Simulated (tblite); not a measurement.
**Run report: CH$_{5}$GeO$_{5}$P, geometry relaxation (part 1 of 2)**

- system: CH$_{5}$GeO$_{5}$P, multiplicity 3, SMILES C[O][Ge][O]P(=O)(O)O
- method: GFN2-xTB geometry optimisation, gas phase (tblite 0.8.0)

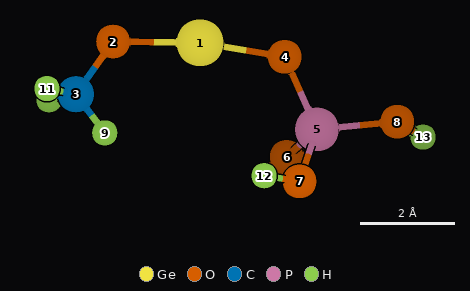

**Figure 1.** The structure as given in the input (ball-and-stick view, seen at a tilt; atoms are numbered from 1 in the order of the input). Sticks mark near contacts. Bond lengths as drawn: C–H 1.02 to 1.05 Å, C–O 1.39 Å, Ge–O 1.86 to 1.87 Å, H–O 0.98 to 1.00 Å and O–P 1.72 to 1.75 Å.

### Input
```
{"job": {"kind": "relax", "xc": "GFN2-xTB", "basis": "xTB"}, "charge": 0, "multiplicity": 3}
Ge    -0.275253     0.423652     3.028397
O     -1.653412    -0.737937     3.537646
C     -1.723551    -2.078512     3.194130
O      1.154227     1.378412     2.328349
P      2.214773     0.781098     1.095796
O      1.307992     0.481547    -0.333354
O      2.975700    -0.693892     1.637265
O      3.432224     1.970382     0.776914
H     -0.825778    -2.355147     2.752516
H     -2.508703    -2.208092     2.510456
H     -1.907237    -2.638010     4.029975
H      2.607784    -1.275389     2.356244
H      3.681466     2.314122    -0.106159
```

The first line tells a small driver script what to run in tblite; the rest is the geometry in Å.

Launched with:
```bash
OMP_NUM_THREADS=1 python <driver script> task.json out
```

### The program's output
```
step      E/eV     max force
  0    -800.35278    6.966
  1    -801.87479    4.584
  2    -801.86663   15.989
  3    -802.84412    1.555
  4    -803.04077    1.253
  5    -803.19571    1.133
  6    -803.28776    0.983
  7    -803.40979    0.586
  8    -803.43092    0.494
  9    -803.45026    0.363
 10    -803.46226    0.462
 11    -803.48148    0.408
 12    -803.50494    0.523
 13    -803.53245    0.592
 14    -803.55864    0.726
 15    -803.58351    0.770
 16    -803.61111    0.507
 17    -803.62973    0.395
 18    -803.64220    0.359
 19    -803.65321    0.358
 20    -803.66682    0.367
 21    -803.68257    0.360
 22    -803.69828    0.369
 23    -803.71627    0.514
 24    -803.74257    0.555
 25    -803.77996    0.464
 26    -803.80937    0.381
 27    -803.82474    0.370
 28    -803.83487    0.408
 29    -803.84592    0.377
 30    -803.85572    0.243
 31    -803.86624    0.242
 32    -803.87607    0.278
 33    -803.88388    0.302
 34    -803.88910    0.164
 35    -803.89181    0.132
 36    -803.89429    0.163
 37    -803.89690    0.191
 38    -803.89893    0.110
 39    -803.89993    0.089
 40    -803.90146    0.109
 41    -803.90302    0.169
 42    -803.90466    0.170
 43    -803.90603    0.106
 44    -803.90745    0.124
 45    -803.90902    0.207
 46    -803.91057    0.197
 47    -803.91182    0.099
 48    -803.91285    0.093
 49    -803.91400    0.145
 50    -803.91567    0.210
 51    -803.91798    0.193
 52    -803.92116    0.197
 53    -803.92590    0.263
 54    -803.93298    0.424
 55    -803.94241    0.547
 56    -803.95126    0.424
 57    -803.86226    1.795
 58    -803.95662    0.143
 59    -803.95825    0.220
 60    -803.96104    0.129
 61    -803.96502    0.206
 62    -803.96723    0.207
 63    -803.97037    0.108
 64    -803.97167    0.108
 65    -803.97390    0.159
 66    -803.97625    0.163
 67    -803.97757    0.263
 68    -803.97989    0.160
 69    -803.98204    0.146
 70    -803.98946    0.326
 71    -803.99582    0.405
 72    -804.00254    0.241
 73    -803.98882    1.290
 74    -804.01160    0.137
 75    -804.01514    0.122
 76    -804.01489    1.015
 77    -804.02428    0.114
 78    -804.02732    0.124
 79    -804.02976    0.501
 80    -804.03212    0.108
 81    -804.03290    0.092
 82    -804.03417    0.107
 83    -804.03471    0.140
 84    -804.03545    0.057
 85    -804.03639    0.062
 86    -804.03675    0.063
 87    -804.03717    0.051
 88    -804.03754    0.055
 89    -804.03795    0.072
 90    -804.03845    0.071
 91    -804.03912    0.078
 92    -804.04013    0.099
 93    -804.04103    0.147
 94    -804.04243    0.064
 95    -804.04342    0.070
 96    -804.04446    0.115
 97    -804.04508    0.114
 98    -804.04628    0.080
 99    -804.04703    0.113
100    -804.04775    0.072
101    -804.04837    0.115
102    -804.04953    0.160
103    -804.05120    0.159
104    -804.05265    0.076
105    -804.05276    0.394
106    -804.05532    0.113
107    -804.05674    0.082
108    -804.05274    0.962
109    -804.06085    0.072
110    -804.06242    0.122
111    -804.05471    1.108
112    -804.06464    0.152
113    -804.06593    0.191
114    -804.06017    1.058
115    -804.06890    0.207
116    -804.07061    0.231
117    -804.06843    1.015
118    -804.07573    0.221
119    -804.07828    0.239
120    -804.08049    0.838
121    -804.08687    0.196
122    -804.09024    0.149
123    -804.09318    0.740
124    -804.09972    0.107
125    -804.10353    0.108
126    -804.10623    0.778
127    -804.11235    0.139
128    -804.11591    0.172
129    -804.10940    1.004
130    -804.12053    0.151
131    -804.12292    0.184
132    -804.11320    1.054
133    -804.12784    0.161
134    -804.13037    0.177
135    -804.11836    1.005
136    -804.13494    0.127
137    -804.13696    0.206
138    -804.13957    0.471
139    -804.14183    0.185
140    -804.14389    0.120
141    -804.14731    0.129
142    -804.14841    0.111
143    -804.14930    0.096
144    -804.14995    0.152
145    -804.15088    0.102
146    -804.15159    0.071
147    -804.15244    0.065
148    -804.15293    0.079
149    -804.15347    0.077
150    -804.15406    0.077
151    -804.15460    0.061
152    -804.15509    0.056
153    -804.15563    0.088
154    -804.15636    0.105
155    -804.15736    0.135
156    -804.15855    0.118
157    -804.15974    0.082
158    -804.16073    0.084
159    -804.16166    0.070
160    -804.16256    0.078
161    -804.16376    0.088
162    -804.16562    0.123
163    -804.16761    0.172
164    -804.16917    0.138
165    -804.17006    0.301
166    -804.17127    0.110
167    -804.17201    0.074
168    -804.17282    0.071
169    -804.17388    0.167
170    -804.17453    0.077
171    -804.17530    0.058
172    -804.17595    0.065
173    -804.17677    0.075
174    -804.17815    0.123
175    -804.18037    0.207
176    -804.18518    0.344
177    -804.19208    0.362
178    -804.21549    0.523
179    -804.23039    0.682
180    -804.21001    2.109
181    -804.26899    0.607
182    -804.28253    0.559
183    -804.31495    0.551
184    -804.34633    0.921
185    -804.37993    0.693
186    -804.40948    0.511
187    -804.42108    0.358
188    -804.43744    0.294
189    -804.45407    0.417
190    -804.47668    0.516
191    -804.49273    0.480
192    -804.50681    0.481
193    -804.51923    0.308
194    -804.52612    0.245
195    -804.53718    0.238
196    -804.54735    0.202
197    -804.55553    0.257
198    -804.56279    0.198
199    -804.56920    0.189
200    -804.57557    0.152
201    -804.57557    0.152
202    -804.60607    0.241
203    -804.61918    0.297
204    -804.62662    0.599
205    -804.60118    1.149
206    -804.61882    0.713
207    -804.62948    0.653
208    -804.62864    0.392
209    -804.63289    0.572
210    -804.63546    0.422
211    -804.63900    0.185
212    -804.64466    0.284
213    -804.64907    0.220
214    -804.64608    0.569
215    -804.65730    0.178
216    -804.66197    0.211
217    -804.66593    0.292
218    -804.66777    0.225
219    -804.65655    0.496
220    -804.67184    0.343
221    -804.67012    0.365
222    -804.67335    0.106
223    -804.67326    0.196
224    -804.67398    0.076
225    -804.67419    0.113
226    -804.67462    0.097
227    -804.67593    0.208
228    -804.67699    0.109
229    -804.67797    0.092
230    -804.67941    0.138
231    -804.67650    0.416
232    -804.68038    0.132
233    -804.68061    0.068
234    -804.68122    0.037
235    -804.68127    0.169
236    -804.68199    0.067
237    -804.68236    0.048
238    -804.68280    0.084
239    -804.68303    0.039
240    -804.68315    0.022
241    -804.68332    0.030
242    -804.68339    0.029
243    -804.68344    0.013
244    -804.68348    0.012
245    -804.68352    0.013
246    -804.68355    0.011
247    -804.68356    0.009
248    -804.68357    0.006
```

### Trajectory as extended XYZ (Å, eV, eV/Å), 26 frames, from step=0 to step=248
```
13
Properties=species:S:1:pos:R:3:forces:R:3 step=0 energy=-800.35278
Ge   -0.2753    0.4237    3.0284    1.0640  -0.3350   0.1720
O    -1.6534   -0.7379    3.5376   -1.6590  -0.1840   0.5930
C    -1.7236   -2.0785    3.1941   -0.4090   2.0320  -0.4360
O     1.1542    1.3784    2.3283    2.7690  -0.0330  -2.7190
P     2.2148    0.7811    1.0958   -2.7360  -0.4120  -3.9030
O     1.3080    0.4815   -0.3334    3.7300   1.1390   5.7730
O     2.9757   -0.6939    1.6373   -1.0690   1.6470  -0.0590
O     3.4322    1.9704    0.7769   -1.4730  -1.8270   0.8530
H    -0.8258   -2.3551    2.7525    1.8670  -0.8920  -0.9540
H    -2.5087   -2.2081    2.5105   -1.1790  -0.2340  -1.2140
H    -1.9072   -2.6380    4.0300   -0.3010  -1.4520   2.3830
H     2.6078   -1.2754    2.3562    0.2040   1.3710  -1.0760
H     3.6815    2.3141   -0.1062   -0.8070  -0.8190   0.5880
13
Properties=species:S:1:pos:R:3:forces:R:3 step=10 energy=-803.46226
Ge   -0.0670    0.4543    3.0835    0.0950  -0.0350   0.2940
O    -1.7679   -0.7517    3.5348    0.0000  -0.0300  -0.1340
C    -1.7917   -2.0640    3.2054    0.0460  -0.2080  -0.0180
O     1.3568    1.4034    2.1841   -0.0200  -0.1580  -0.1510
P     2.1853    0.7739    1.0149    0.1870  -0.1470  -0.1110
O     1.4378    0.4883   -0.2215    0.2490   0.1950   0.3370
O     3.0009   -0.4916    1.5757   -0.1520   0.1180   0.0500
O     3.3878    1.7996    0.9019   -0.0410   0.0470  -0.0830
H    -0.8240   -2.3739    2.7495   -0.1430  -0.0060   0.0260
H    -2.5585   -2.2652    2.4403    0.0270  -0.0220   0.1290
H    -1.9091   -2.7041    4.0989   -0.0800   0.1570  -0.1340
H     2.5504   -1.0184    2.2313   -0.1230   0.0440   0.0160
H     3.4794    2.1116    0.0092   -0.0450   0.0450  -0.2220
13
Properties=species:S:1:pos:R:3:forces:R:3 step=20 energy=-803.66682
Ge    0.0777    0.4189    3.4618    0.0910   0.0260  -0.0070
O    -1.7218   -0.7341    3.3614    0.2220  -0.1710  -0.1300
C    -1.7919   -2.0813    3.1902    0.0680  -0.0630  -0.0470
O     1.2934    1.3061    2.1403   -0.1810  -0.1190  -0.1600
P     2.2430    0.7935    1.0217   -0.1330  -0.0690  -0.1890
O     1.5705    0.5327   -0.2751    0.0320  -0.0280   0.3050
O     3.0122   -0.4620    1.6454   -0.0400  -0.0040  -0.0550
O     3.4201    1.8379    0.8286   -0.0860   0.0360   0.0910
H    -0.8744   -2.4820    2.7023   -0.2200   0.0540   0.1140
H    -2.5939   -2.3072    2.4523    0.1470   0.1100   0.2090
H    -1.9772   -2.6336    4.1330    0.0460   0.2410  -0.2730
H     2.4240   -0.9307    2.2384    0.0570   0.0180  -0.0120
H     3.3985    2.1041   -0.0921   -0.0030  -0.0300   0.1540
13
Properties=species:S:1:pos:R:3:forces:R:3 step=30 energy=-803.85572
Ge    0.2408    0.3924    3.6240    0.0190  -0.0970  -0.1220
O    -1.3873   -0.6886    3.1117   -0.0210  -0.1670  -0.0150
C    -1.6760   -2.0274    3.1253    0.0310   0.0840  -0.0210
O     1.0209    1.1357    2.0094    0.0940  -0.1350   0.0880
P     2.1251    0.7242    1.0012   -0.1750  -0.0070  -0.1490
O     1.5482    0.4325   -0.3293    0.2140   0.0560   0.1010
O     2.9784   -0.4632    1.6403   -0.1020  -0.0390   0.0600
O     3.2104    1.8818    0.9753   -0.0830   0.0590  -0.0040
H    -0.9004   -2.6600    2.6595   -0.1350   0.1440   0.1190
H    -2.5940   -2.1376    2.5111    0.1630   0.0550   0.0530
H    -1.9482   -2.3964    4.1309    0.1390   0.0970  -0.1510
H     2.4608   -0.9533    2.2781   -0.0540  -0.0150   0.0170
H     3.4015    2.1222    0.0705   -0.0910  -0.0350   0.0230
13
Properties=species:S:1:pos:R:3:forces:R:3 step=40 energy=-803.90146
Ge    0.3244    0.3007    3.6256    0.0570  -0.0290  -0.0410
O    -1.2734   -0.6673    3.0222   -0.0630  -0.0070  -0.0150
C    -1.6339   -1.9828    3.0998    0.0380   0.0410  -0.0040
O     0.9466    1.0331    1.9880   -0.0330  -0.0220  -0.0360
P     2.0861    0.6904    0.9951    0.0370   0.0540   0.0880
O     1.6159    0.4185   -0.3733   -0.0520  -0.0360  -0.0760
O     2.9357   -0.4923    1.6518   -0.0500   0.0000   0.0130
O     3.0863    1.9236    1.0406    0.0390  -0.0720  -0.0360
H    -0.8996   -2.6718    2.6656    0.0040   0.0180   0.0020
H    -2.5692   -2.0676    2.5168    0.0640   0.0040   0.0590
H    -1.8827   -2.2780    4.1293   -0.0340  -0.0230  -0.0310
H     2.4081   -0.9508    2.3110   -0.0010   0.0270   0.0150
H     3.3359    2.1066    0.1358   -0.0060   0.0460   0.0620
13
Properties=species:S:1:pos:R:3:forces:R:3 step=50 energy=-803.91567
Ge    0.3835    0.2336    3.5778   -0.0230   0.0680  -0.0160
O    -1.2836   -0.6402    3.0422   -0.0170  -0.0410   0.0350
C    -1.6214   -1.9636    3.1040    0.0530   0.0150  -0.0030
O     0.9187    1.0217    1.9415   -0.0080  -0.0230  -0.0100
P     2.0798    0.6651    0.9710    0.0740   0.0580   0.1880
O     1.6259    0.4185   -0.4053   -0.0140  -0.0400  -0.1310
O     2.8816   -0.5279    1.6580   -0.0630  -0.0820  -0.0640
O     3.1094    1.8723    1.0620    0.0290  -0.0010  -0.0090
H    -0.8620   -2.6240    2.6705   -0.0200  -0.0440  -0.0310
H    -2.5467   -2.0730    2.5111    0.0620   0.0350   0.0400
H    -1.8665   -2.2758    4.1289   -0.0410  -0.0090  -0.0230
H     2.3528   -0.9145    2.3704    0.0060   0.0740  -0.0020
H     3.3086    2.1699    0.1761   -0.0370  -0.0100   0.0260
13
Properties=species:S:1:pos:R:3:forces:R:3 step=60 energy=-803.96104
Ge    0.4288    0.3231    3.5421   -0.0410  -0.0300   0.0340
O    -1.2183   -0.6420    3.1359   -0.0080  -0.0340  -0.0530
C    -1.5714   -1.9628    3.1161   -0.0100   0.0210  -0.0140
O     0.8777    1.0069    1.8360   -0.0600   0.0520  -0.0740
P     2.0643    0.5954    0.9074   -0.0290   0.0240   0.0750
O     1.6664    0.4294   -0.4964    0.0090   0.0630  -0.0590
O     2.6954   -0.6841    1.5882   -0.0350  -0.0360   0.0870
O     3.1709    1.7307    1.1113    0.0180  -0.0980   0.0440
H    -0.8350   -2.6298    2.6499    0.0550   0.0860   0.0570
H    -2.4782   -2.0117    2.4875   -0.0050   0.0190   0.0340
H    -1.8614   -2.3191    4.1140    0.0220  -0.0430  -0.0250
H     2.3176   -0.7428    2.4911    0.1060  -0.0060  -0.0730
H     3.2233    2.2690    0.3252   -0.0220  -0.0170  -0.0330
13
Properties=species:S:1:pos:R:3:forces:R:3 step=70 energy=-803.98946
Ge    0.3631    0.4091    3.5069   -0.0510   0.0010   0.0710
O    -1.2687   -0.6094    3.2028   -0.0100  -0.0020  -0.1030
C    -1.5372   -1.9485    3.1239    0.0040  -0.0070   0.0170
O     0.8249    1.0449    1.7698    0.0230  -0.0240  -0.0750
P     2.0141    0.5630    0.8748    0.1060   0.0810   0.2980
O     1.6728    0.4812   -0.5447   -0.1140  -0.0730  -0.1920
O     2.5326   -0.7775    1.5382    0.0090  -0.0260  -0.0440
O     3.2128    1.5911    1.1543   -0.0660  -0.0160   0.0400
H    -0.7561   -2.5527    2.6427    0.0420   0.1210   0.0390
H    -2.4260   -2.0278    2.4730   -0.0010   0.0070   0.0400
H    -1.8110   -2.3614    4.1037    0.0120  -0.0460  -0.0250
H     2.4560   -0.6974    2.5030    0.0120   0.0110  -0.0900
H     3.2031    2.2475    0.4599    0.0340  -0.0280   0.0250
13
Properties=species:S:1:pos:R:3:forces:R:3 step=80 energy=-804.03212
Ge    0.1634    0.5350    3.5148   -0.0370   0.0030  -0.0140
O    -1.4330   -0.5446    3.1888    0.0240   0.0140   0.0200
C    -1.5009   -1.9096    3.1196    0.0110   0.0220  -0.0100
O     0.7676    1.0488    1.7741   -0.0170  -0.0380  -0.0070
P     1.9463    0.5480    0.8908   -0.0130  -0.0270   0.0150
O     1.6167    0.5355   -0.5365    0.0010   0.0180   0.0440
O     2.4051   -0.8603    1.4651    0.0070   0.0080   0.1030
O     3.1889    1.4942    1.2588    0.0170  -0.0090  -0.0650
H    -0.6297   -2.3653    2.6336   -0.0120  -0.0120  -0.0140
H    -2.3730   -2.1296    2.4805    0.0160   0.0010   0.0010
H    -1.6934   -2.3655    4.1000    0.0230   0.0040  -0.0140
H     2.7427   -0.7631    2.3590   -0.0290   0.0270  -0.1000
H     3.2797    2.1387    0.5595    0.0080  -0.0110   0.0410
13
Properties=species:S:1:pos:R:3:forces:R:3 step=90 energy=-804.03845
Ge    0.0908    0.5904    3.5059    0.0230   0.0260  -0.0130
O    -1.4725   -0.5260    3.2026    0.0200   0.0620  -0.0150
C    -1.4728   -1.8913    3.1142   -0.0010   0.0040   0.0070
O     0.7339    1.0388    1.7565   -0.0270   0.0350   0.0230
P     1.9188    0.5262    0.8927   -0.0090   0.0020   0.0340
O     1.5988    0.5474   -0.5365    0.0290  -0.0280   0.0190
O     2.3444   -0.8908    1.4709   -0.0020  -0.0260   0.0290
O     3.1893    1.4244    1.2913   -0.0180   0.0240  -0.0650
H    -0.5871   -2.2984    2.6118    0.0120  -0.0030  -0.0100
H    -2.3357   -2.1438    2.4766   -0.0170  -0.0220   0.0120
H    -1.6284   -2.3622    4.0932    0.0070  -0.0470  -0.0250
H     2.8133   -0.7615    2.2965   -0.0150  -0.0210  -0.0270
H     3.2873    2.1091    0.6325   -0.0040  -0.0050   0.0310
```
